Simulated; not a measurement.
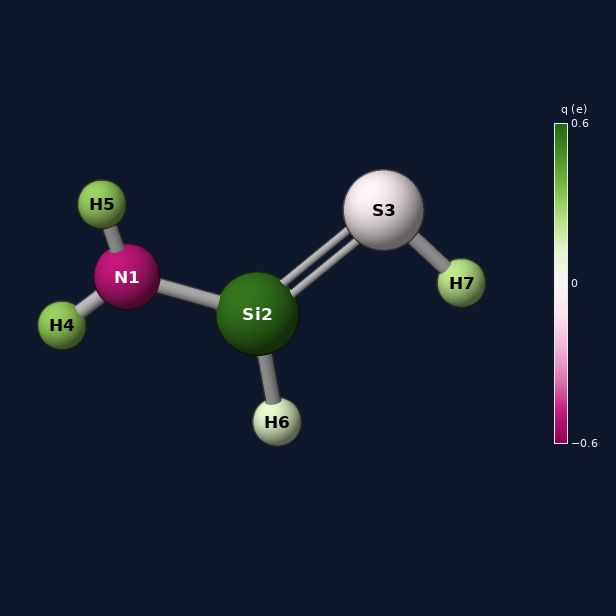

Atoms are coloured by their Mulliken charges. The species has charge +1 and is a spin singlet. The computed structure is the end point of a PBE0-D4/def2-TZVP optimisation. No frequency run is at hand to confirm it as a minimum. Method: RKS PBE0-D4/def2-TZVP.

Which atom carries the highest charge (most positive or least negative)?

Answer. Si2 (0.56 e).

And the lowest?

Answer. N1 (−0.50 e).

List the Mulliken charges.

```csv
atom,value (e)
N1,−0.50
Si2,0.56
S3,−0.05
H4,0.31
H5,0.31
H6,0.13
H7,0.24
```

Mulliken values depend strongly on the basis set and can even reverse the polarity of a bond.

Timing: the PBE0-D4/def2-TZVP relaxation behind this (7 atoms in its input) took 20 s of wall time on 2 threads of AMD EPYC 7R43. The host was shared, so the time is rough. The program was a development build.
